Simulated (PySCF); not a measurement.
# BiH3S3 (Bi(SH)3): what the fields show

Input file:

```
mol = gto.M(atom='''
Bi     0.00000     0.00000    -0.30831
S      2.17497    -0.31348     1.00051
H      1.83728     0.68804     1.84447
S     -0.81600     2.04032     1.00051
H     -1.51450     1.24711     1.84447
S     -1.35897    -1.72684     1.00051
H     -0.32278    -1.93515     1.84447''',
    basis={'Bi': 'def2-SVP', 'S': 'def2-SVP', 'H': 'def2-SVP'},
    ecp={'Bi': 'def2-SVP'},
    charge=0, spin=0)
mf = dft.RKS(mol, xc='PBE0')
mf.grids.atom_grid = (75, 302)  # f atoms: at least (60, 302), unpruned
mf = mf.density_fit()  # Bi def2-universal-JKFIT, S def2-universal-JKFIT, H def2-universal-JKFIT
mf.conv_tol = 1e-09; mf.max_cycle = 55
mf.kernel(dm0)
```

Run with:

```sh
OMP_NUM_THREADS=2 python run.py
```

Core potentials replace the inner electrons of Bi.

Level of theory: PySCF, RKS PBE0, Bi def2-SVP with ECP60, S def2-SVP, H def2-SVP; non-relativistic Hamiltonian with scalar-relativistic core potentials where named; density fitting.

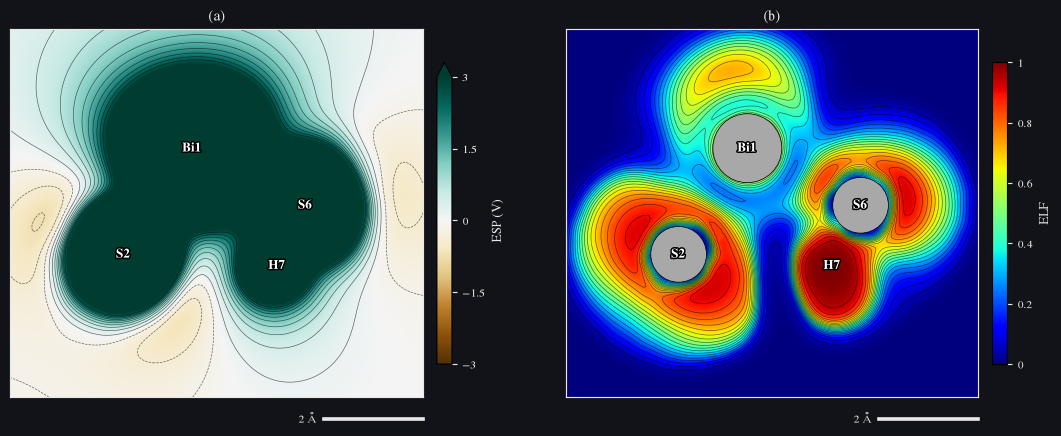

Figure 1. (a) electrostatic potential; (b) ELF on the plane of atoms Bi1, S6 and H7. Grey discs cover the atomic cores in the ELF map.

> Describe what can be read from this map.

The plane passes through Bi, S and H nuclei. Bi–S (2.56 Å): the ELF peaks at about 0.85 in the valence shell of S, 0.9 Å from its nucleus, and drops to about 0.25 between the two atoms. S–H (1.35 Å): the ELF climbs to about 1 towards the hydrogen, as it does in any bond to H. The ELF also peaks beside S2 and S6, away from the bonds: lone-pair regions. In this plane, outside the dense part of the molecule, the potential is most negative (−0.7 V) near S2 and S6.

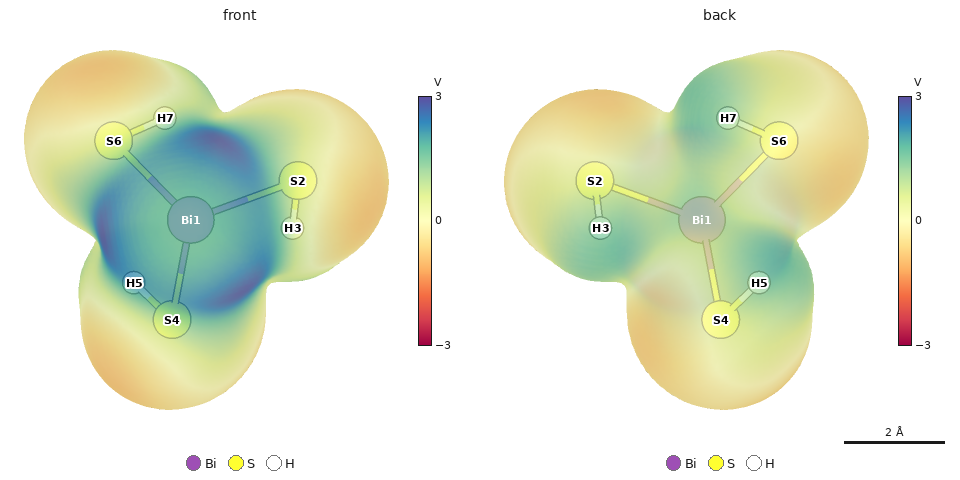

Figure 2. The electrostatic potential painted on the density surface at 0.004 e/bohr³, seen from the front and from behind; red is negative and blue positive.

> Which sites attract a positive test charge, and which a negative one?

A positive charge is drawn to the negative regions and a negative charge to the positive ones. The most negative region (about −0.9 V) lies over S2, S4 and S6, the most positive (about +2.8 V) over Bi1.

> What dipole moment does the calculation give?

Its dipole moment is 1.37 D.

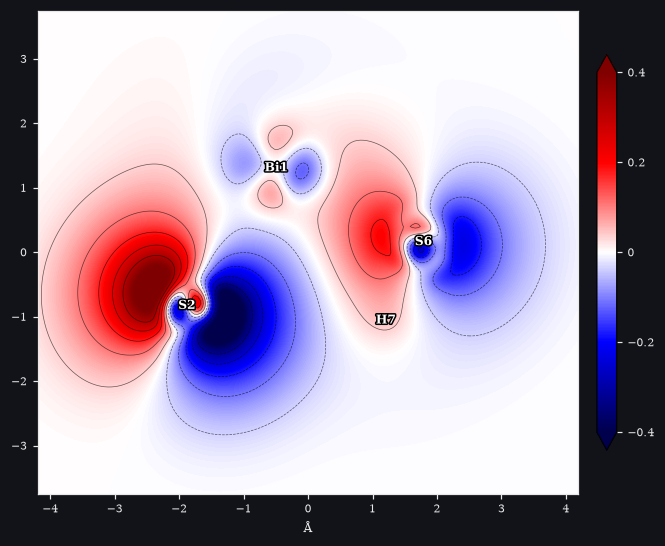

Figure 3. The HOMO−1 on the plane of atoms Bi1, S6 and H7 (values in Å⁻³ᐟ²; the overall sign is arbitrary).

> Where does this orbital lie, and at what energy?

Its weight (Hirshfeld) is mainly on S2 (about 50 %), S6 (about 25 %) and S4 (about 10 %); largely a combination of lone pairs on S2, S6 and S4. It is one of a degenerate set, so its orientation is arbitrary. Its energy is −7.31 eV.

Timing: the PySCF run behind this (7 atoms in its input) took 14 s of wall time on 2 threads of Arm Neoverse V1. The host was shared, so the time is rough.
